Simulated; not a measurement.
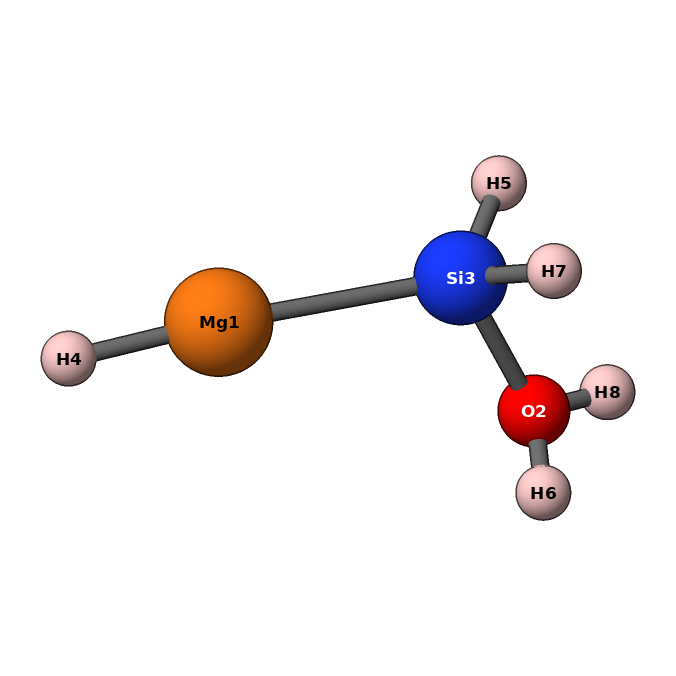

The questions are on Mulliken charges. The species has charge +1 and is a spin singlet. The computed structure is the end point of a PBE0-D4/def2-TZVP optimisation. No frequency run is at hand to confirm it as a minimum. Method: RKS PBE0-D4/def2-TZVP.

List the Mulliken charges.

| atom | value (e) |
| --- | --- |
| Mg1 | 0.54 |
| O2 | −0.45 |
| Si3 | 0.03 |
| H4 | −0.05 |
| H5 | 0.06 |
| H6 | 0.41 |
| H7 | 0.06 |
| H8 | 0.42 |

Mulliken values depend strongly on the basis set and can even reverse the polarity of a bond.

Timing: the PBE0-D4/def2-TZVP run behind this (8 atoms in its input) needed 17 s (wall time) on 2 threads of Arm Neoverse V2. The host was shared, and the program was a development build.
